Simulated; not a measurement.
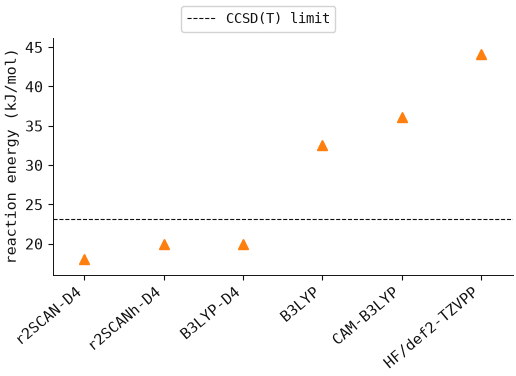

Electronic reaction energy of SiNH₂F₃ (N[Si](F)(F)F) + SiHSF₃ (F[Si](F)(F)S) → Si₂SF₆ (F[Si](F)(F)S[Si](F)(F)F) + NH₃ (N) (SMILES in brackets) at several levels (functionals in def2-TZVPP unless a basis is named), isolated molecules at PBE0-D4 triple-zeta geometries, minima by their frequencies, no zero-point or thermal terms. The line is frozen-core CCSD(T) at the basis limit (MP2 extrapolated from triple and quadruple zeta, plus CCSD(T) less MP2 in a smaller set). No dispersion term is added to B3LYP and CAM-B3LYP.

Question: What range do the values span, the line included?

Answer: From 18.1 kJ/mol (r2SCAN-D4) to 44.1 kJ/mol (HF/def2-TZVPP).

Question: Give the values.

Answer:
| level | kJ/mol | less CCSD(T) limit |
| --- | --- | --- |
| r2SCAN-D4 | 18.1 | −5.0 |
| r2SCANh-D4 | 19.9 | −3.2 |
| B3LYP-D4 | 19.9 | −3.2 |
| B3LYP | 32.5 | 9.4 |
| CAM-B3LYP | 36.1 | 13.0 |
| HF/def2-TZVPP | 44.1 | 21.0 |
| CCSD(T) limit | 23.1 | 0.0 |
